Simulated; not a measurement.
## Run report: CuReS2, single-point calculation (part 1 of 2)

The run: single-point calculation of CuReS2 (R-3m, 4 atoms in the cell). Method and program: DFT LDA+U+J, scalar-relativistic, plane waves, PAW, U = 4 eV, J = 0.9 eV on Re atom 2 d, spin-polarised.

The structure was built on a prototype by a generator; it need not be a known phase. It belongs to a series of runs on one base structure; here: total moment held at first, then free.

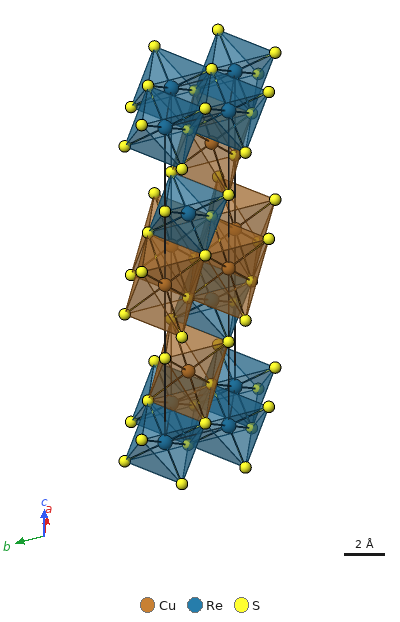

Fig. 1: The structure (polyhedral view of the cell 3 times as large as that of the calculation, set on its symmetry axes, seen at an oblique angle; polyhedra are completed across the faces of the cell). An atom can appear more than once, as a periodic image.

Input
```yaml
crystal:
  lattice:
    - [1.78817243, 1.03240184, 6.49174829]
    - [-1.78817243, 1.03240184, 6.49174829]
    - [0.0, -2.06480367, 6.49174829]
  atoms:
    - { symbol: Cu, position: [0.5, 0.5, 0.5] }
    - { symbol: Re, position: [0.0, 0.0, 0.0], spin: 2.0 }
    - { symbol: S, position: [0.2667, 0.2667, 0.2667] }
    - { symbol: S, position: [0.7333, 0.7333, 0.7333] }
basis:
  ecutwfc: 420
  ecutrho_ratio: 4
kpoints:
  mp_grid: { grid: [6, 6, 6] }
hamiltonian:
  xc: lda
  hubbard: { sites: [{ site: 1, l: d, u: 4.0, j: 0.9 }], double_counting: amf }
scf:
  occupations: { method: gaussian, width: 0.05 }
  lower_state_search: "off"
  max_iter: 150
output:
  forces: true
  stress: true
  eigenvalues: true
  populations: true
  hubbard: { sites: [{ site: 1, l: d }] }
magnetization:
  spin_polarized: true
  initial_magnetization: 2.0
  spin_locking: { lock_magnetization: soft, n_iters: 12 }
```

Machine: 2 threads of Intel Xeon (Granite Rapids), 12 GiB of memory available, shared host.

Run as:
```bash
dft run input.yaml --threads 2 --pin off --max-ram 3072MiB --backend cpu --events-out ev --progress --plain --runs-dir out
```

What the program printed
```
Warning: output.stress: scf.convergence.dr2_threshold = 1e-7 eV (the SCF's general default) is looser than the 4e-10 eV advised for a printed stress (1e-10 eV for each atom of the cell: 4). What an SCF threshold leaves in a stress goes as its square root, and in the free energy as the threshold itself, and one threshold admits the most on a small cell: of the crystals measured, under no hybrid functional and no lock of the moments, on runs that ended without the residual-converged pass, on stresses that held no estimate of that error, the worst erred by over 100 MPa in a component at 1e-7 eV an atom and by under 5 at 1e-10. Set scf.convergence.dr2_threshold to 4e-10 eV or tighter. The threshold is an SCF's pass mark: one that does not reach it within its budget of iterations ends unconverged, or closes short of it on a stop that the run arms, and scf.convergence.dr2_threshold's page says what that costs each kind of run
basis.fft_grid_basis auto: the FFT boxes are laid along the combinations [[1, 0, -1], [0, 1, -1], [0, 0, 1]] of the cell's own vectors, 3.576, 3.576 and 6.812 Å long. The dense box has 24×24×48 points. Along the cell's own vectors, as sized, it would have 48×48×48, 4.00 times as many. Of the 12 symmetry operations that the crystal satisfies within crystal.symmetry.tolerance (time reversal apart; of a slab, those that keep its plane) the dense box along the cell's own vectors carries 12, and the one as laid loses 8 of those. basis.fft_grid_basis: typed keeps the cell's own vectors: state it where this run's energies or levels are differenced outside the engine with another run's, or held beside a run that keeps those vectors.
Cu: projections on atomic orbitals take those of the free atom [Ne] 3s2 3p6 3d10 4s1, of charge +0.00 (hamiltonian.pseudopotentials.projection_atoms); the dataset's partial waves leave at most 2.0e-6 of an orbital's norm unspanned inside its sphere
Re: projections on atomic orbitals take those of the free atom [Kr 4d10 4f14] 5s2 5p6 5d5 6s2, of charge +0.00 (hamiltonian.pseudopotentials.projection_atoms); the dataset's partial waves leave at most 7.1e-5 of an orbital's norm unspanned inside its sphere
S: projections on atomic orbitals take those of the free atom [Ne] 3s2 3p4, of charge +0.00 (hamiltonian.pseudopotentials.projection_atoms); the dataset's partial waves leave at most 1.6e-7 of an orbital's norm unspanned inside its sphere
Engine: dft, x86_64-unknown-linux-gnu
Pseudopotentials: kind: paw
Pseudopotential: Cu, paw, valence charge 19, recommended cutoff 420 eV (normal), Cu.paw
Pseudopotential: Re, paw, valence charge 15, recommended cutoff 420 eV (normal), Re.paw
Pseudopotential: S, paw, valence charge 6, recommended cutoff 420 eV (normal), S.paw
Functional definition: SPW92
  exchange = slater_x
  correlation = pw_c
Crystal: 4 atoms, lattice volume = 71.907 Å³
Basis set: ecut = 420 eV, 1401 PW (Γ), FFT grids on a1−a3, a2−a3, a3
Bands: 29, of which v1, the nominal top of the filled ones, is band 23 counted from 1 (22 counted from 0)
Symmetry: 12 space group operations
Space group: R-3m (ITA 166), of the structure as read, at distance tolerance 4.2e-5 Å
Magnetic group: BNS 166.97 (UNI 1327), of the structure as read, at distance tolerance 4.2e-5 Å
k-points: 32 of 216
Non-local potential: Cu, projectors of the file, l = 0: 3, l = 1: 2, l = 2: 3, l = 3: 1
Non-local potential: Re, projectors of the file, l = 0: 3, l = 1: 2, l = 2: 2, l = 3: 1
Non-local potential: S, projectors of the file, l = 0: 2, l = 1: 2, l = 2: 2
PAW form: soft (Blöchl's): semilocal exchange-correlation on the pseudo side does not see the compensation charge
PAW frozen core: Cu, regenerated for the run's functional, and the local potential with it (the file was generated under x = pbe(κ = 0.804, μ = 0.2195149727645171), c = pbe(β = 0.06672455060314922))
PAW frozen core: Re, regenerated for the run's functional, and the local potential with it (the file was generated under x = pbe(κ = 0.804, μ = 0.2195149727645171), c = pbe(β = 0.06672455060314922))
PAW frozen core: S, regenerated for the run's functional, and the local potential with it (the file was generated under x = pbe(κ = 0.804, μ = 0.2195149727645171), c = pbe(β = 0.06672455060314922))
PAW one-centre angular grid: Cu, 590 points (default); XC on 64 Gauss nodes
PAW one-centre angular grid: Re, 590 points (default); XC on 64 Gauss nodes
PAW one-centre angular grid: S, 110 points (default); XC on 64 Gauss nodes
Initial density: superposition of atomic densities (chi_scale 0.1, normalization cell)
Starting moments: Σ|m| = 2 μB on 1 of 4 sites
Initial wavefunctions: pseudopotential atomic-orbital guess
Functional: x = slater, c = lda
```

Run time: the run behind this (4 atoms in its input) took 6.9 s on 2 threads of Intel Xeon 6975P-C (Granite Rapids). The machine was shared, so the time is rough. The program was a development build.
